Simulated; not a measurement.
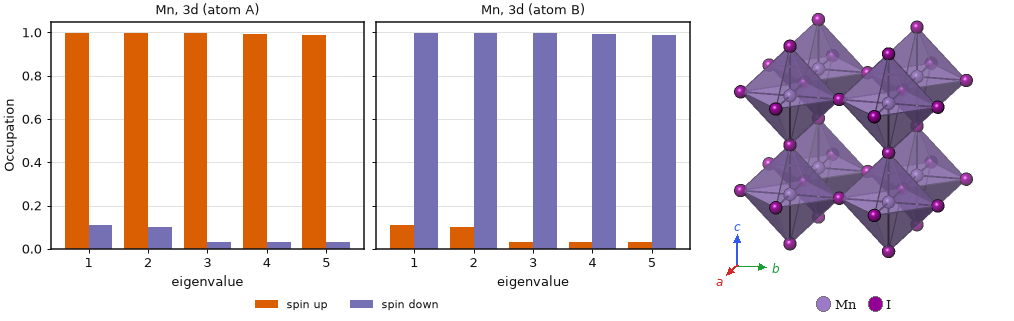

Eigenvalues of the local occupation matrix of the d shell, one panel for each unlike atom (Löwdin-orthogonalised atomic projectors). The structure is drawn too.

System: MnI₃, space group Pm-3m (No. 221), 8 atoms in the cell, ReO3 type.

Space group Pm-3m (No. 221). a = 5.749 Å, b = 5.749 Å, c = 5.749 Å, α = 90.00°, β = 90.00°, γ = 90.00°
```csv
atom,site,symmetry,x,y,z
Mn,1a,m-3m,0.0000,0.0000,0.0000
I,3d,4/mm.m,0.5000,0.0000,0.0000
```

Level of theory: DFT PBE+U, scalar-relativistic, plane waves, PAW, Ueff = 3.9 eV on Mn d, spin-polarised, 3×3×3 k mesh, 420 eV cutoff.

Question: What configuration do these occupations show?

Answer: Counting eigenvalues over 0.6 as filled, Mn (atom A) has 5 filled d states (d⁵), 5 up and 0 down, high spin; the eigenvalues sum to 5.3; Mn (atom B) has 5 filled d states (d⁵), 0 up and 5 down, high spin; the eigenvalues sum to 5.3. The small eigenvalues come from mixing with neighbours' orbitals.

The run may have settled in a state above the lowest, so this need not be the ground state. The structure was built from a prototype or by substitution, so it need not be a known phase. The k mesh is coarse for this system.

Time and hardware: the PBE+U single point behind this (8 atoms in its input) took 17 s (wall time) on 2 threads of Arm Neoverse V2, with a peak memory of 0.97 GiB. Command: `dft run input.yaml --threads 2 --pin off --max-ram 2662MiB --backend cpu --events-out ev --progress --plain --runs-dir out`. The host was shared with other jobs. The program was a development build.
